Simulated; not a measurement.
Run report: NbN2, single-point calculation

The run: single-point calculation of NbN2 (6 atoms in the cell). Method and program: DFT PBE, scalar-relativistic, plane waves, PAW, no spin polarisation.

The structure was made by swapping elements on the sites of another compound; it need not be a known phase. It belongs to a series of runs on one base structure; here: the structure that the rattled cadmium chloride type (R-3m, No. 166) fell into. Figures and captions count atoms from 1; the log counts them from 0 in places.

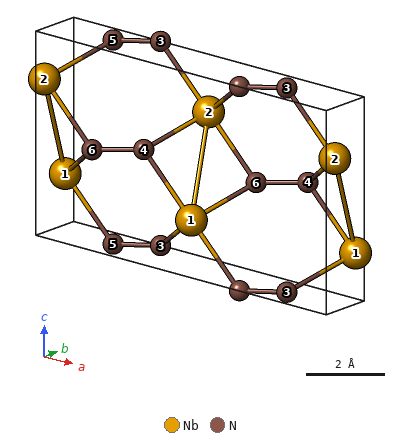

The structure (ball-and-stick view of the cell 2 times as large as that of the calculation, set on its symmetry axes, seen slightly off an axis; atoms are numbered from 1 in the order of the input).

Input file:
```yaml
crystal:
  lattice:
    - [4.036373663, -1.5203506165, 0.0]
    - [4.036373663, 1.5203506165, 0.0]
    - [-1.1444111376, 0.0, 5.1640228314]
  atoms:
    - { symbol: Nb, position: [0.2260566201, 0.7739433799, 0.25] }
    - { symbol: Nb, position: [0.7739433799, 0.2260566201, 0.75] }
    - { symbol: "N", position: [0.6139203521, 0.056713494, 0.0316047136] }
    - { symbol: "N", position: [0.056713494, 0.6139203521, 0.5316047136] }
    - { symbol: "N", position: [0.3860796479, 0.943286506, 0.9683952864] }
    - { symbol: "N", position: [0.943286506, 0.3860796479, 0.4683952864] }
basis:
  ecutwfc: 420
kpoints:
  mp_grid: { grid: [6, 6, 4] }
hamiltonian:
  xc: pbe
scf:
  occupations: { method: gaussian, width: 0.1 }
  lower_state_search: "off"
output:
  forces: true
  stress: true
  eigenvalues: true
```

Command:
```bash
dft run input.yaml --threads 1 --pin off --max-ram 2560MiB --backend cpu --events-out ev --progress --plain --runs-dir out
```

The program's output:
```
Engine: dft, aarch64-unknown-linux-gnu
Pseudopotentials: kind: paw
Pseudopotential: Nb, paw, valence charge 13, recommended cutoff 420 eV (normal), Nb.paw
Pseudopotential: N, paw, valence charge 5, recommended cutoff 420 eV (normal), N.paw
Functional definition: PBE
  parameter kappa = 0.804
  parameter beta = 0.06672455060314922
  exchange = pbe_x(kappa = kappa, mu = beta*pi^2/3)
  correlation = pbe_c(beta = beta)
Crystal: 6 atoms, lattice volume = 63.380 Å³
Basis set: ecut = 420 eV, 1241 PW (Γ), exchange–correlation on 60×60×72 points (8 copies of the dense FFT grid, shifted against one another)
Bands: 29, of which v1, the nominal top of the filled ones, is band 23 counted from 1 (22 counted from 0)
Symmetry: 4 space group operations
Space group: C2/c (ITA 15), of the structure as read, at distance tolerance 4.0e-5 Å
k-points: 47 of 144
Non-local potential: Nb, projectors of the file, l = 0: 3, l = 1: 2, l = 2: 2, l = 3: 1
Non-local potential: N, projectors of the file, l = 0: 2, l = 1: 2, l = 2: 1
PAW form: soft (Blöchl's): semilocal exchange-correlation on the pseudo side does not see the compensation charge
PAW one-centre angular grid: Nb, 590 points (default); XC on 64 Gauss nodes
PAW one-centre angular grid: N, 110 points (default); XC on 64 Gauss nodes
Initial density: superposition of atomic densities (neutral atoms: chi_scale 0, normalization atom), corrected by the library's trained network
Initial wavefunctions: pseudopotential atomic-orbital guess
Functional: x = pbe(κ = 0.804, μ = 0.2195149727645171), c = pbe(β = 0.06672455060314922)
SCF iter   1: F=—  HF=-10642.725209 eV  |F-HF|=—  |Δ(HF+E_count)|=         —  Δρ=1.08e-2  dr2=6.77e-2  ethr=1.77e-3  ⟨swp⟩=5.6  Hψ=5921  notcnv=0  defer=1
preconditioner: auto → Kerker (q_TF=auto, 2.586 Å⁻¹)  [metal: Δε(μ)=0.005 eV  Ē_g=9.941 eV  σ=0.100 eV  W_gap=0.03  n_scr=18 (ndim 8)  ℏωp=25.5 eV  f_vac=0.000  D(μ)=2.29/eV (n_scr^D=18)]
SCF iter   2: F=—  HF=-10642.717521 eV  |F-HF|=—  |Δ(HF+E_count)|=   7.69e-3  Δρ=5.72e-3  dr2=1.92e-2  ethr=1.47e-4  ⟨swp⟩=1.0  Hψ=1739  notcnv=0  defer=1
SCF iter   3: F=—  HF=-10642.714989 eV  |F-HF|=—  |Δ(HF+E_count)|=   2.53e-3  Δρ=1.06e-3  dr2=9.50e-4  ethr=4.17e-5  ⟨swp⟩=2.3  Hψ=1728  notcnv=0  defer=1
SCF iter   4: F=—  HF=-10642.715009 eV  |F-HF|=—  |Δ(HF+E_count)|=   1.97e-5  Δρ=2.79e-4  dr2=7.08e-5  ethr=2.07e-6  ⟨swp⟩=2.2  Hψ=1801  notcnv=0  defer=1
SCF iter   5: F=—  HF=-10642.715054 eV  |F-HF|=—  |Δ(HF+E_count)|=   4.59e-5  Δρ=6.86e-5  dr2=4.15e-6  ethr=1.54e-7  ⟨swp⟩=2.0  Hψ=1907  notcnv=0  defer=1
SCF iter   6: F=—  HF=-10642.715056 eV  |F-HF|=—  |Δ(HF+E_count)|=   1.70e-6  Δρ=1.57e-5  dr2=1.62e-7  ethr=9.03e-9  ⟨swp⟩=2.0  Hψ=2018  notcnv=0  defer=1
SCF iter   7: F=-10642.715056 eV  HF=-10642.715056 eV  |F-HF|=1.72e-9  |Δ(HF+E_count)|=   5.63e-8  Δρ=2.96e-6  dr2=4.57e-9  ethr=2.17e-10  ⟨swp⟩=8.5  Hψ=5124  notcnv=0
SCF 1 converged in 7 iterations: F = -10642.715056 eV  dr2 = 4.57e-9
  greatest PAW one-centre occupation: 0.998 electrons in one spin orbital (limit 2), on the Nb atom at site 1 (counted from 0), in its partial waves of l = 0
```

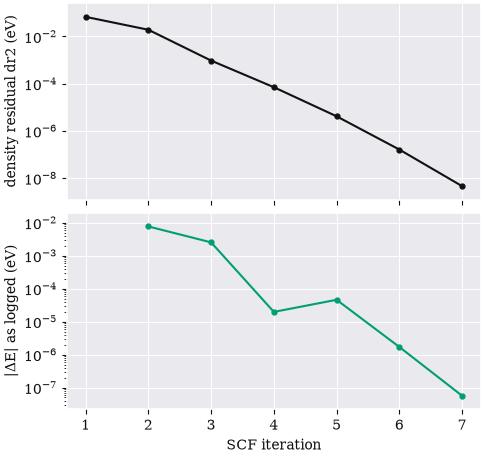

Convergence of the self-consistent field: density residual dr2 and size of the energy change against the SCF iteration. The residual falls at every step.

```
SCF converged after 7 iterations
Free energy (F): -10642.715056 eV
Harris-Foulkes:  -10642.715056 eV  (|F-HF|=1.72e-9)
Internal energy: -10642.703673 eV  (E = F + TS)
E sigma→0 (E₀):  -10642.709365 eV
Entropy (-TS):   -0.011383 eV (-1.897 meV/atom)
Fermi energy:    14.823050 eV
--- Per-component energies (eV) ---
  E_band       = -142.685754
  E_kinetic    = 1313.252387
  E_local      = -2224.243364  (includes V_loc(G=0)·N_el)
  E_nonlocal   = 418.889405
  E_hartree    = 684.589059
  E_xc         = -590.689612
  E_vxc        = -730.598156  (∫ρ·V_xc dr)
  E_paw        = -6654.167109  (= ΣΔE_a)
  E_vpaw       = -289.164054  (= ΣTr[D̂ρ^β])
  E_aug_tail   = 0.000382  (compensation charges beyond the density's cutoff)
  E_ewald      = -3590.334821
  E_smearing   = -0.011383  (= −TS)
  E_closure    = -0.000000  (closes the sum)
  Σ components = -10642.715056   (vs F -10642.715056, Δ=0.00e0)
--- Forces (eV/Å), atoms counted from 1 ---
  atom   1  Nb    -0.00000000     0.02918716     0.00000000
  atom   2  Nb     0.00000000    -0.02918716    -0.00000000
  atom   3  N      0.03303968     0.00332568     0.02015414
  atom   4  N      0.03303968    -0.00332568     0.02015414
  atom   5  N     -0.03303968    -0.00332568    -0.02015414
  atom   6  N     -0.03303968     0.00332568    -0.02015414
  max |Σ_I F_I| component: 6.94e-18 eV/Å
--- Stress (GPa, compression-positive) ---
        0.070863      -0.000000       0.074604
       -0.000000      -0.268718       0.000000
        0.074603       0.000000       0.228253
  P = ⅓ Tr σ = 0.0101 GPa (0.101 kbar)
--- Band table (eV; the first three rows and the last of 47) ---
  k-point 0: bands = ["-40.5815", "-40.4658", "-17.2744", "-16.6357", "-16.5808", "-16.4423", "-16.3971", "-16.3326", "-5.4000", "-4.3949", "2.0292", "3.6467", "5.7206", "6.5947", "8.3226", "8.8823", "10.4144", "10.6766", "11.4452", "11.7803", "13.0782", "13.4904", "13.6622", "15.3107", "15.9698", "16.7594", "17.9681", "18.3262", "19.0184"]
  k-point 1: bands = ["-40.5648", "-40.4829", "-17.1478", "-16.6142", "-16.5723", "-16.4715", "-16.4550", "-16.4207", "-5.2560", "-4.5479", "2.2278", "3.3505", "6.0698", "6.8903", "8.1382", "9.0415", "9.9311", "10.1163", "11.5955", "11.9008", "12.7624", "13.3450", "14.2344", "15.5486", "16.2507", "16.3592", "17.7693", "17.8817", "19.2642"]
  k-point 2: bands = ["-40.5240", "-40.5240", "-16.8352", "-16.8352", "-16.5388", "-16.5388", "-16.4760", "-16.4760", "-4.9064", "-4.9064", "2.7466", "2.7466", "6.7927", "6.7927", "8.5832", "8.5832", "9.5365", "9.5365", "11.8534", "11.8534", "12.9162", "12.9162", "15.0343", "15.0343", "16.6623", "16.6623", "17.2523", "17.2523", "19.4614"]
  k-point 46: bands = ["-40.5230", "-40.5230", "-16.8228", "-16.8228", "-16.5871", "-16.5871", "-16.4796", "-16.4796", "-4.8105", "-4.8105", "2.5085", "2.5085", "7.1471", "7.1471", "8.9020", "8.9020", "9.5506", "9.5506", "12.2311", "12.2311", "13.2130", "13.2130", "14.6346", "14.6346", "16.3315", "16.3315", "16.7886", "16.7886", "19.3877"]
```

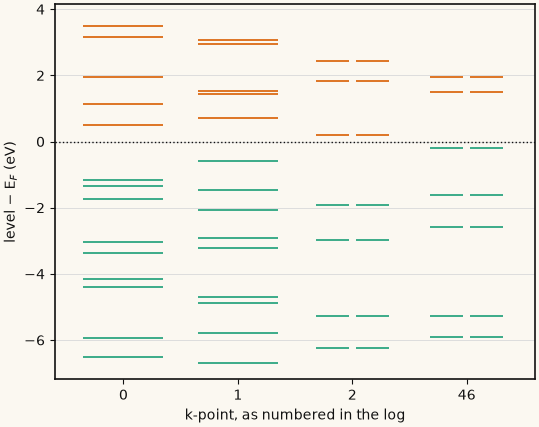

Kohn–Sham levels near the Fermi level (dotted) at the few k-points that the log prints; levels within 0.02 eV of each other stand side by side. The system is metallic on the full mesh.

Summary:

| quantity | value |
| --- | --- |
| outcome | converged |
| space group (tolerance 0.01 Å) | C2/c (15) |
| electrons treated | 46 |
| free energy | −10642.7151 eV |
| Fermi energy | 14.823 eV |
| gap on the k-point mesh | none (metallic) |
| pressure | 0.01 GPa |
| largest force (length of the vector) | 0.039 eV/Å |
| hardware | 1 thread of Arm Neoverse V1, 24 GiB of memory available, shared host |
| wall time | 4.4 s |
| peak memory | 0.35 GiB |
